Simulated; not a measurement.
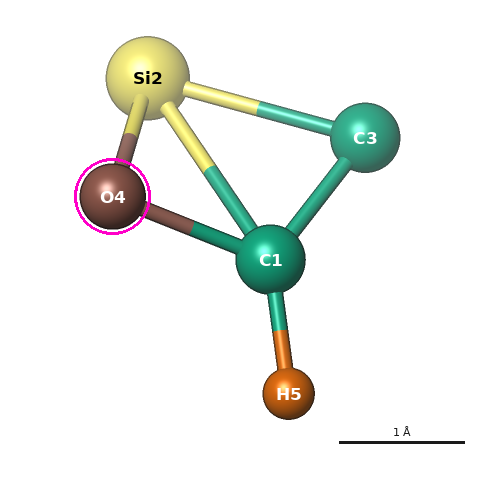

Orthographic view. Depth is shown by fading: the farther an atom, the more it takes the colour of the background. Charge 0, doublet. The computed structure is the end point of a PBE0-D4/def2-TZVP optimisation. No frequency run is at hand to confirm it as a minimum.

Question: Which atoms are bonded to the circled atom?

Answer: The circled atom is O4; it is bonded to C1, Si2.

Question: Which two atoms are farthest apart in space?

Answer: Si2 and H5, 3.03 Å.

Question: Which atom is farthest from the viewer?

Answer: Si2, 0.9 Å behind the mean position.

The PBE0-D4/def2-TZVP run behind this (5 atoms in its input) took 31 s of wall time on 2 threads of Intel Xeon 6975P-C. The host was shared, so the time is rough. The program was a development build.
